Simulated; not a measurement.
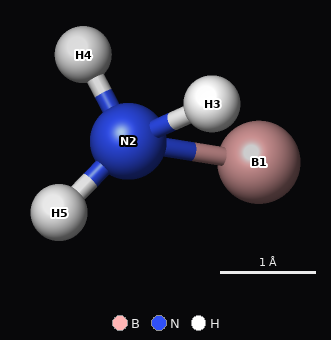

Fig. 1: The input geometry (ball-and-stick view, seen at an oblique angle; atoms are numbered from 1 in the order of the input). Bond lengths as drawn: B–N 1.53 Å and H–N 1.04 to 1.18 Å.

# BNH₃: molecular dynamics (part 1 of 5)

The run: molecular dynamics of BNH₃, multiplicity 2. Method and program: UKS PBE-D4/def2-SVP.

It belongs to a series of runs on one base structure; here: dynamics from the highest image of the converged band. Figures and captions count atoms from 1; the log counts them from 0 in places.

### The input
```yaml
crystal:
  periodic: [false, false, false]
  atoms:
    - { symbol: B, position_ang: [0.519463, -0.167641, 1.255616] }
    - { symbol: "N", position_ang: [-0.055433, 0.159859, -0.128409] }
    - { symbol: H, position_ang: [0.397498, -0.931409, -0.08157] }
    - { symbol: H, position_ang: [-1.027225, -0.122541, -0.351266] }
    - { symbol: H, position_ang: [0.215496, 0.988032, -0.735872] }
magnetization:
  spin_polarized: true
  initial_magnetization: 1
basis:
  gaussian: { orbitals: def2-SVP }
hamiltonian:
  xc: pbe
  dispersion: d4
md:
  timestep: 0.5
  n_steps: 200
  ensemble: nve
  temperature: 300.0
  initial_velocities: maxwell_boltzmann
  seed: 11470
```

Machine: 1 thread of Intel Xeon (Granite Rapids), 64 GiB of memory available, shared host.

Launch command:
```bash
dft run input.yaml --threads 1 --pin off --max-ram 2048MiB --backend cpu --events-out ev --progress --plain --runs-dir out
```

### Output
```
Engine: dft, x86_64-unknown-linux-gnu
Functional definition: PBE
  parameter kappa = 0.804
  parameter beta = 0.06672455060314922
  exchange = pbe_x(kappa = kappa, mu = beta*pi^2/3)
  correlation = pbe_c(beta = beta)
500 factors; their error is unknown
mean field evaluation 1: about -2200.4534 eV, gradient 3.3e1 eV
mean field evaluation 2: about -2190.6612 eV, gradient 5.6e1 eV
mean field evaluation 4: about -2205.0373 eV, gradient 4.5e0 eV
mean field evaluation 8: about -2205.1816 eV, gradient 1.6e-1 eV
mean field evaluation 16: about -2205.1819 eV, gradient 1.9e-3 eV
mean field evaluation 32: about -2205.0326 eV, gradient 1.6e0 eV
mean field -2205.18191947 eV, -81.0389408145 hartree, gradient 2.4e-5 eV, S^2 0.754647; 5 other end points of the search recorded, 0 dependent functions left out
the calculation of the forces begins
reference -2205.18194630 eV, -81.0389418006 hartree; 8, 7 occupied and 35, 36 virtual orbitals, 500 factors
md step     0: t =     0.00 fs  T =   300.0 K  F+E_penalty+E_count = -2205.22582213 eV  E_kin = 0.116334 eV  conserved = -2205.10948813 eV  (71 SCF iters)
these checks for a lower state are left out or cut short: starts, cluster_reference, orbital_swaps, neighbouring_geometries, increment
500 factors; their error is unknown
mean field -2205.17791847 eV, -81.0387937806 hartree, gradient 1.8e-5 eV, S^2 0.754430; 0 other end points of the search recorded, 0 dependent functions left out
the calculation of the forces begins
reference -2205.17794532 eV, -81.0387947672 hartree; 8, 7 occupied and 35, 36 virtual orbitals, 500 factors
md step     1: t =     0.50 fs  T =   289.9 K  F+E_penalty+E_count = -2205.22182209 eV  E_kin = 0.112424 eV  conserved = -2205.10939857 eV  (38 SCF iters)
[... from here on the SCF iterations and repeated set-up lines of each step are left out, up to the last step ...]
md step     2: t =     1.00 fs  T =   261.9 K  F+E_penalty+E_count = -2205.21077844 eV  E_kin = 0.101567 eV  conserved = -2205.10921162 eV  (39 SCF iters)
md step     3: t =     1.50 fs  T =   223.2 K  F+E_penalty+E_count = -2205.19555030 eV  E_kin = 0.086560 eV  conserved = -2205.10899047 eV  (40 SCF iters)
md step     4: t =     2.00 fs  T =   182.6 K  F+E_penalty+E_count = -2205.17958658 eV  E_kin = 0.070795 eV  conserved = -2205.10879152 eV  (40 SCF iters)
md step     5: t =     2.50 fs  T =   147.9 K  F+E_penalty+E_count = -2205.16602544 eV  E_kin = 0.057371 eV  conserved = -2205.10865444 eV  (40 SCF iters)
md step     6: t =     3.00 fs  T =   124.9 K  F+E_penalty+E_count = -2205.15704439 eV  E_kin = 0.048444 eV  conserved = -2205.10860070 eV  (40 SCF iters)
md step     7: t =     3.50 fs  T =   115.7 K  F+E_penalty+E_count = -2205.15350276 eV  E_kin = 0.044868 eV  conserved = -2205.10863473 eV  (39 SCF iters)
md step     8: t =     4.00 fs  T =   118.9 K  F+E_penalty+E_count = -2205.15486971 eV  E_kin = 0.046126 eV  conserved = -2205.10874414 eV  (40 SCF iters)
md step     9: t =     4.50 fs  T =   130.3 K  F+E_penalty+E_count = -2205.15943482 eV  E_kin = 0.050536 eV  conserved = -2205.10889910 eV  (40 SCF iters)
md step    10: t =     5.00 fs  T =   143.8 K  F+E_penalty+E_count = -2205.16480561 eV  E_kin = 0.055753 eV  conserved = -2205.10905273 eV  (39 SCF iters)
md step    11: t =     5.50 fs  T =   153.5 K  F+E_penalty+E_count = -2205.16866405 eV  E_kin = 0.059515 eV  conserved = -2205.10914883 eV  (40 SCF iters)
md step    12: t =     6.00 fs  T =   156.0 K  F+E_penalty+E_count = -2205.16964641 eV  E_kin = 0.060507 eV  conserved = -2205.10913959 eV  (40 SCF iters)
md step    13: t =     6.50 fs  T =   152.3 K  F+E_penalty+E_count = -2205.16806142 eV  E_kin = 0.059051 eV  conserved = -2205.10901036 eV  (40 SCF iters)
md step    14: t =     7.00 fs  T =   147.7 K  F+E_penalty+E_count = -2205.16607611 eV  E_kin = 0.057279 eV  conserved = -2205.10879697 eV  (41 SCF iters)
md step    15: t =     7.50 fs  T =   151.0 K  F+E_penalty+E_count = -2205.16712927 eV  E_kin = 0.058551 eV  conserved = -2205.10857812 eV  (43 SCF iters)
md step    16: t =     8.00 fs  T =   170.9 K  F+E_penalty+E_count = -2205.17470891 eV  E_kin = 0.066268 eV  conserved = -2205.10844076 eV  (41 SCF iters)
md step    17: t =     8.50 fs  T =   213.0 K  F+E_penalty+E_count = -2205.19102013 eV  E_kin = 0.082580 eV  conserved = -2205.10843972 eV  (41 SCF iters)
md step    18: t =     9.00 fs  T =   277.4 K  F+E_penalty+E_count = -2205.21614750 eV  E_kin = 0.107570 eV  conserved = -2205.10857713 eV  (38 SCF iters)
md step    19: t =     9.50 fs  T =   359.0 K  F+E_penalty+E_count = -2205.24802570 eV  E_kin = 0.139218 eV  conserved = -2205.10880789 eV  (38 SCF iters)
md step    20: t =    10.00 fs  T =   448.9 K  F+E_penalty+E_count = -2205.28314357 eV  E_kin = 0.174083 eV  conserved = -2205.10906017 eV  (36 SCF iters)
md step    21: t =    10.50 fs  T =   537.4 K  F+E_penalty+E_count = -2205.31766089 eV  E_kin = 0.208400 eV  conserved = -2205.10926135 eV  (39 SCF iters, 3 dispersion substeps)
md step    22: t =    11.00 fs  T =   616.8 K  F+E_penalty+E_count = -2205.34852891 eV  E_kin = 0.239166 eV  conserved = -2205.10936271 eV  (39 SCF iters, 3 dispersion substeps)
md step    23: t =    11.50 fs  T =   683.1 K  F+E_penalty+E_count = -2205.37423781 eV  E_kin = 0.264884 eV  conserved = -2205.10935379 eV  (41 SCF iters, 3 dispersion substeps)
md step    24: t =    12.00 fs  T =   736.8 K  F+E_penalty+E_count = -2205.39497426 eV  E_kin = 0.285712 eV  conserved = -2205.10926222 eV  (41 SCF iters, 3 dispersion substeps)
md step    25: t =    12.50 fs  T =   781.5 K  F+E_penalty+E_count = -2205.41219604 eV  E_kin = 0.303055 eV  conserved = -2205.10914058 eV  (41 SCF iters, 3 dispersion substeps)
md step    26: t =    13.00 fs  T =   822.1 K  F+E_penalty+E_count = -2205.42782752 eV  E_kin = 0.318781 eV  conserved = -2205.10904631 eV  (41 SCF iters, 3 dispersion substeps)
md step    27: t =    13.50 fs  T =   862.3 K  F+E_penalty+E_count = -2205.44338646 eV  E_kin = 0.334365 eV  conserved = -2205.10902103 eV  (41 SCF iters, 3 dispersion substeps)
md step    28: t =    14.00 fs  T =   903.3 K  F+E_penalty+E_count = -2205.45935594 eV  E_kin = 0.350280 eV  conserved = -2205.10907641 eV  (41 SCF iters, 3 dispersion substeps)
md step    29: t =    14.50 fs  T =   943.4 K  F+E_penalty+E_count = -2205.47500788 eV  E_kin = 0.365815 eV  conserved = -2205.10919304 eV  (41 SCF iters, 3 dispersion substeps)
md step    30: t =    15.00 fs  T =   978.3 K  F+E_penalty+E_count = -2205.48869160 eV  E_kin = 0.379359 eV  conserved = -2205.10933251 eV  (42 SCF iters, 3 dispersion substeps)
md step    31: t =    15.50 fs  T =  1003.0 K  F+E_penalty+E_count = -2205.49841261 eV  E_kin = 0.388959 eV  conserved = -2205.10945357 eV  (42 SCF iters, 3 dispersion substeps)
md step    32: t =    16.00 fs  T =  1013.3 K  F+E_penalty+E_count = -2205.50246330 eV  E_kin = 0.392940 eV  conserved = -2205.10952320 eV  (43 SCF iters, 3 dispersion substeps)
md step    33: t =    16.50 fs  T =  1006.8 K  F+E_penalty+E_count = -2205.49993826 eV  E_kin = 0.390419 eV  conserved = -2205.10951908 eV  (44 SCF iters, 3 dispersion substeps)
md step    34: t =    17.00 fs  T =   984.2 K  F+E_penalty+E_count = -2205.49108525 eV  E_kin = 0.381657 eV  conserved = -2205.10942874 eV  (107 SCF iters, 3 dispersion substeps)
md step    35: t =    17.50 fs  T =   949.6 K  F+E_penalty+E_count = -2205.47748916 eV  E_kin = 0.368236 eV  conserved = -2205.10925284 eV  (46 SCF iters, 3 dispersion substeps)
md step    36: t =    18.00 fs  T =   910.4 K  F+E_penalty+E_count = -2205.46203292 eV  E_kin = 0.353019 eV  conserved = -2205.10901389 eV  (44 SCF iters, 3 dispersion substeps)
md step    37: t =    18.50 fs  T =   876.1 K  F+E_penalty+E_count = -2205.44850866 eV  E_kin = 0.339745 eV  conserved = -2205.10876371 eV  (47 SCF iters, 3 dispersion substeps)
md step    38: t =    19.00 fs  T =   856.7 K  F+E_penalty+E_count = -2205.44078877 eV  E_kin = 0.332212 eV  conserved = -2205.10857687 eV  (58 SCF iters, 3 dispersion substeps)
md step    39: t =    19.50 fs  T =   859.1 K  F+E_penalty+E_count = -2205.44167790 eV  E_kin = 0.333153 eV  conserved = -2205.10852454 eV  (48 SCF iters, 3 dispersion substeps)
md step    40: t =    20.00 fs  T =   885.1 K  F+E_penalty+E_count = -2205.45185095 eV  E_kin = 0.343212 eV  conserved = -2205.10863845 eV  (63 SCF iters, 3 dispersion substeps)
md step    41: t =    20.50 fs  T =   929.7 K  F+E_penalty+E_count = -2205.46941475 eV  E_kin = 0.360528 eV  conserved = -2205.10888680 eV  (62 SCF iters, 3 dispersion substeps)
md step    42: t =    21.00 fs  T =   983.2 K  F+E_penalty+E_count = -2205.49043845 eV  E_kin = 0.381258 eV  conserved = -2205.10918074 eV  (63 SCF iters, 3 dispersion substeps)
md step    43: t =    21.50 fs  T =  1033.9 K  F+E_penalty+E_count = -2205.51034094 eV  E_kin = 0.400930 eV  conserved = -2205.10941067 eV  (84 SCF iters, 3 dispersion substeps)
md step    44: t =    22.00 fs  T =  1073.0 K  F+E_penalty+E_count = -2205.52557330 eV  E_kin = 0.416078 eV  conserved = -2205.10949512 eV  (85 SCF iters, 3 dispersion substeps)
md step    45: t =    22.50 fs  T =  1097.1 K  F+E_penalty+E_count = -2205.53485447 eV  E_kin = 0.425439 eV  conserved = -2205.10941558 eV  (86 SCF iters, 3 dispersion substeps)
md step    46: t =    23.00 fs  T =  1109.4 K  F+E_penalty+E_count = -2205.53943176 eV  E_kin = 0.430212 eV  conserved = -2205.10921927 eV  (95 SCF iters, 3 dispersion substeps)
md step    47: t =    23.50 fs  T =  1117.5 K  F+E_penalty+E_count = -2205.54232318 eV  E_kin = 0.433325 eV  conserved = -2205.10899816 eV  (114 SCF iters, 3 dispersion substeps)
md step    48: t =    24.00 fs  T =  1129.5 K  F+E_penalty+E_count = -2205.54688222 eV  E_kin = 0.438009 eV  conserved = -2205.10887354 eV  (107 SCF iters, 3 dispersion substeps)
md step    49: t =    24.50 fs  T =  1150.8 K  F+E_penalty+E_count = -2205.55515201 eV  E_kin = 0.446245 eV  conserved = -2205.10890707 eV  (108 SCF iters, 3 dispersion substeps)
md step    50: t =    25.00 fs  T =  1181.3 K  F+E_penalty+E_count = -2205.56709857 eV  E_kin = 0.458071 eV  conserved = -2205.10902728 eV  (63 SCF iters, 3 dispersion substeps)
md step    51: t =    25.50 fs  T =  1217.4 K  F+E_penalty+E_count = -2205.58127543 eV  E_kin = 0.472100 eV  conserved = -2205.10917536 eV  (60 SCF iters, 3 dispersion substeps)
md step    52: t =    26.00 fs  T =  1253.8 K  F+E_penalty+E_count = -2205.59555157 eV  E_kin = 0.486203 eV  conserved = -2205.10934817 eV  (90 SCF iters, 3 dispersion substeps)
md step    53: t =    26.50 fs  T =  1283.4 K  F+E_penalty+E_count = -2205.60724060 eV  E_kin = 0.497687 eV  conserved = -2205.10955393 eV  (87 SCF iters, 3 dispersion substeps)
md step    54: t =    27.00 fs  T =  1298.0 K  F+E_penalty+E_count = -2205.61309628 eV  E_kin = 0.503329 eV  conserved = -2205.10976771 eV  (85 SCF iters, 3 dispersion substeps)
md step    55: t =    27.50 fs  T =  1289.0 K  F+E_penalty+E_count = -2205.60977470 eV  E_kin = 0.499859 eV  conserved = -2205.10991524 eV  (82 SCF iters, 3 dispersion substeps)
md step    56: t =    28.00 fs  T =  1251.0 K  F+E_penalty+E_count = -2205.59499498 eV  E_kin = 0.485098 eV  conserved = -2205.10989682 eV  (104 SCF iters, 3 dispersion substeps)
md step    57: t =    28.50 fs  T =  1184.7 K  F+E_penalty+E_count = -2205.56903452 eV  E_kin = 0.459387 eV  conserved = -2205.10964758 eV  (60 SCF iters, 3 dispersion substeps)
md step    58: t =    29.00 fs  T =  1099.7 K  F+E_penalty+E_count = -2205.53564447 eV  E_kin = 0.426434 eV  conserved = -2205.10921040 eV  (61 SCF iters, 3 dispersion substeps)
md step    59: t =    29.50 fs  T =  1012.3 K  F+E_penalty+E_count = -2205.50132571 eV  E_kin = 0.392562 eV  conserved = -2205.10876334 eV  (50 SCF iters, 3 dispersion substeps)
md step    60: t =    30.00 fs  T =   938.9 K  F+E_penalty+E_count = -2205.47263694 eV  E_kin = 0.364097 eV  conserved = -2205.10854005 eV  (89 SCF iters, 3 dispersion substeps)
md step    61: t =    30.50 fs  T =   887.3 K  F+E_penalty+E_count = -2205.45276298 eV  E_kin = 0.344095 eV  conserved = -2205.10866809 eV  (52 SCF iters, 3 dispersion substeps)
md step    62: t =    31.00 fs  T =   852.6 K  F+E_penalty+E_count = -2205.43967949 eV  E_kin = 0.330618 eV  conserved = -2205.10906175 eV  (52 SCF iters, 3 dispersion substeps)
md step    63: t =    31.50 fs  T =   820.0 K  F+E_penalty+E_count = -2205.42743638 eV  E_kin = 0.317961 eV  conserved = -2205.10947581 eV  (52 SCF iters, 3 dispersion substeps)
md step    64: t =    32.00 fs  T =   774.0 K  F+E_penalty+E_count = -2205.40979265 eV  E_kin = 0.300124 eV  conserved = -2205.10966871 eV  (101 SCF iters, 3 dispersion substeps)
md step    65: t =    32.50 fs  T =   707.4 K  F+E_penalty+E_count = -2205.38383904 eV  E_kin = 0.274300 eV  conserved = -2205.10953880 eV  (52 SCF iters, 3 dispersion substeps)
md step    66: t =    33.00 fs  T =   625.1 K  F+E_penalty+E_count = -2205.35156118 eV  E_kin = 0.242402 eV  conserved = -2205.10915896 eV  (50 SCF iters, 3 dispersion substeps)
md step    67: t =    33.50 fs  T =   541.7 K  F+E_penalty+E_count = -2205.31876659 eV  E_kin = 0.210047 eV  conserved = -2205.10871954 eV  (86 SCF iters, 3 dispersion substeps)
md step    68: t =    34.00 fs  T =   474.0 K  F+E_penalty+E_count = -2205.29221090 eV  E_kin = 0.183790 eV  conserved = -2205.10842112 eV  (47 SCF iters, 3 dispersion substeps)
md step    69: t =    34.50 fs  T =   433.7 K  F+E_penalty+E_count = -2205.27654078 eV  E_kin = 0.168167 eV  conserved = -2205.10837375 eV  (47 SCF iters, 3 dispersion substeps)
md step    70: t =    35.00 fs  T =   423.0 K  F+E_penalty+E_count = -2205.27257399 eV  E_kin = 0.164014 eV  conserved = -2205.10856041 eV  (45 SCF iters, 3 dispersion substeps)
md step    71: t =    35.50 fs  T =   434.8 K  F+E_penalty+E_count = -2205.27748767 eV  E_kin = 0.168609 eV  conserved = -2205.10887894 eV  (60 SCF iters, 3 dispersion substeps)
md step    72: t =    36.00 fs  T =   456.8 K  F+E_penalty+E_count = -2205.28633832 eV  E_kin = 0.177125 eV  conserved = -2205.10921380 eV  (51 SCF iters, 3 dispersion substeps)
md step    73: t =    36.50 fs  T =   475.5 K  F+E_penalty+E_count = -2205.29387740 eV  E_kin = 0.184401 eV  conserved = -2205.10947636 eV  (60 SCF iters, 3 dispersion substeps)
md step    74: t =    37.00 fs  T =   480.7 K  F+E_penalty+E_count = -2205.29602571 eV  E_kin = 0.186423 eV  conserved = -2205.10960234 eV  (50 SCF iters, 3 dispersion substeps)
md step    75: t =    37.50 fs  T =   467.8 K  F+E_penalty+E_count = -2205.29096258 eV  E_kin = 0.181421 eV  conserved = -2205.10954162 eV  (60 SCF iters, 3 dispersion substeps)
md step    76: t =    38.00 fs  T =   440.0 K  F+E_penalty+E_count = -2205.27990269 eV  E_kin = 0.170624 eV  conserved = -2205.10927832 eV  (65 SCF iters, 3 dispersion substeps)
md step    77: t =    38.50 fs  T =   408.4 K  F+E_penalty+E_count = -2205.26723109 eV  E_kin = 0.158352 eV  conserved = -2205.10887942 eV  (62 SCF iters, 3 dispersion substeps)
md step    78: t =    39.00 fs  T =   388.9 K  F+E_penalty+E_count = -2205.25932308 eV  E_kin = 0.150806 eV  conserved = -2205.10851733 eV  (100 SCF iters, 3 dispersion substeps)
md step    79: t =    39.50 fs  T =   395.6 K  F+E_penalty+E_count = -2205.26182562 eV  E_kin = 0.153423 eV  conserved = -2205.10840281 eV  (81 SCF iters, 3 dispersion substeps)
md step    80: t =    40.00 fs  T =   432.8 K  F+E_penalty+E_count = -2205.27647410 eV  E_kin = 0.167828 eV  conserved = -2205.10864561 eV  (56 SCF iters, 3 dispersion substeps)
md step    81: t =    40.50 fs  T =   490.8 K  F+E_penalty+E_count = -2205.29948899 eV  E_kin = 0.190328 eV  conserved = -2205.10916143 eV  (56 SCF iters, 3 dispersion substeps)
md step    82: t =    41.00 fs  T =   549.7 K  F+E_penalty+E_count = -2205.32288143 eV  E_kin = 0.213163 eV  conserved = -2205.10971823 eV  (57 SCF iters, 3 dispersion substeps)
md step    83: t =    41.50 fs  T =   587.8 K  F+E_penalty+E_count = -2205.33799500 eV  E_kin = 0.227921 eV  conserved = -2205.11007393 eV  (85 SCF iters, 3 dispersion substeps)
md step    84: t =    42.00 fs  T =   591.0 K  F+E_penalty+E_count = -2205.33925334 eV  E_kin = 0.229163 eV  conserved = -2205.11009051 eV  (99 SCF iters, 3 dispersion substeps)
md step    85: t =    42.50 fs  T =   558.5 K  F+E_penalty+E_count = -2205.32634693 eV  E_kin = 0.216572 eV  conserved = -2205.10977478 eV  (87 SCF iters, 3 dispersion substeps)
md step    86: t =    43.00 fs  T =   502.6 K  F+E_penalty+E_count = -2205.30416031 eV  E_kin = 0.194897 eV  conserved = -2205.10926359 eV  (98 SCF iters, 3 dispersion substeps)
md step    87: t =    43.50 fs  T =   443.2 K  F+E_penalty+E_count = -2205.28064823 eV  E_kin = 0.171879 eV  conserved = -2205.10876912 eV  (90 SCF iters, 3 dispersion substeps)
md step    88: t =    44.00 fs  T =   399.9 K  F+E_penalty+E_count = -2205.26354534 eV  E_kin = 0.155059 eV  conserved = -2205.10848672 eV  (92 SCF iters, 3 dispersion substeps)
md step    89: t =    44.50 fs  T =   383.8 K  F+E_penalty+E_count = -2205.25733919 eV  E_kin = 0.148837 eV  conserved = -2205.10850177 eV  (98 SCF iters, 3 dispersion substeps)
md step    90: t =    45.00 fs  T =   394.9 K  F+E_penalty+E_count = -2205.26190642 eV  E_kin = 0.153147 eV  conserved = -2205.10875972 eV  (91 SCF iters, 3 dispersion substeps)
md step    91: t =    45.50 fs  T =   423.3 K  F+E_penalty+E_count = -2205.27327297 eV  E_kin = 0.164153 eV  conserved = -2205.10912000 eV  (88 SCF iters, 3 dispersion substeps)
md step    92: t =    46.00 fs  T =   454.6 K  F+E_penalty+E_count = -2205.28573879 eV  E_kin = 0.176299 eV  conserved = -2205.10943941 eV  (84 SCF iters, 3 dispersion substeps)
md step    93: t =    46.50 fs  T =   475.8 K  F+E_penalty+E_count = -2205.29413716 eV  E_kin = 0.184516 eV  conserved = -2205.10962077 eV  (138 SCF iters, 3 dispersion substeps)
md step    94: t =    47.00 fs  T =   479.2 K  F+E_penalty+E_count = -2205.29544235 eV  E_kin = 0.185824 eV  conserved = -2205.10961863 eV  (88 SCF iters, 3 dispersion substeps)
md step    95: t =    47.50 fs  T =   464.5 K  F+E_penalty+E_count = -2205.28955301 eV  E_kin = 0.180118 eV  conserved = -2205.10943505 eV  (88 SCF iters, 3 dispersion substeps)
md step    96: t =    48.00 fs  T =   438.8 K  F+E_penalty+E_count = -2205.27926561 eV  E_kin = 0.170139 eV  conserved = -2205.10912637 eV  (84 SCF iters, 3 dispersion substeps)
md step    97: t =    48.50 fs  T =   414.0 K  F+E_penalty+E_count = -2205.26935935 eV  E_kin = 0.160556 eV  conserved = -2205.10880299 eV  (93 SCF iters, 3 dispersion substeps)
md step    98: t =    49.00 fs  T =   403.0 K  F+E_penalty+E_count = -2205.26485849 eV  E_kin = 0.156266 eV  conserved = -2205.10859226 eV  (84 SCF iters, 3 dispersion substeps)
md step    99: t =    49.50 fs  T =   413.9 K  F+E_penalty+E_count = -2205.26906552 eV  E_kin = 0.160493 eV  conserved = -2205.10857273 eV  (84 SCF iters, 3 dispersion substeps)
md step   100: t =    50.00 fs  T =   447.7 K  F+E_penalty+E_count = -2205.28233780 eV  E_kin = 0.173605 eV  conserved = -2205.10873308 eV  (85 SCF iters, 3 dispersion substeps)
md step   101: t =    50.50 fs  T =   498.3 K  F+E_penalty+E_count = -2205.30221143 eV  E_kin = 0.193218 eV  conserved = -2205.10899294 eV  (94 SCF iters, 3 dispersion substeps)
md step   102: t =    51.00 fs  T =   555.3 K  F+E_penalty+E_count = -2205.32459325 eV  E_kin = 0.215335 eV  conserved = -2205.10925814 eV  (56 SCF iters, 3 dispersion substeps)
md step   103: t =    51.50 fs  T =   608.0 K  F+E_penalty+E_count = -2205.34522596 eV  E_kin = 0.235769 eV  conserved = -2205.10945723 eV  (56 SCF iters, 3 dispersion substeps)
md step   104: t =    52.00 fs  T =   648.1 K  F+E_penalty+E_count = -2205.36085611 eV  E_kin = 0.251312 eV  conserved = -2205.10954366 eV  (93 SCF iters, 3 dispersion substeps)
md step   105: t =    52.50 fs  T =   671.8 K  F+E_penalty+E_count = -2205.37000847 eV  E_kin = 0.260519 eV  conserved = -2205.10948934 eV  (95 SCF iters, 3 dispersion substeps)
md step   106: t =    53.00 fs  T =   681.1 K  F+E_penalty+E_count = -2205.37341749 eV  E_kin = 0.264123 eV  conserved = -2205.10929454 eV  (93 SCF iters, 3 dispersion substeps)
md step   107: t =    53.50 fs  T =   683.3 K  F+E_penalty+E_count = -2205.37397259 eV  E_kin = 0.264962 eV  conserved = -2205.10901010 eV  (56 SCF iters, 3 dispersion substeps)
```

Timing: the PBE-D4/def2-SVP dynamics run behind this (5 atoms in its input) needed 3 min (wall time) on one thread of Intel Xeon 6975P-C (Granite Rapids). The machine was shared with other jobs. The program was a development build.
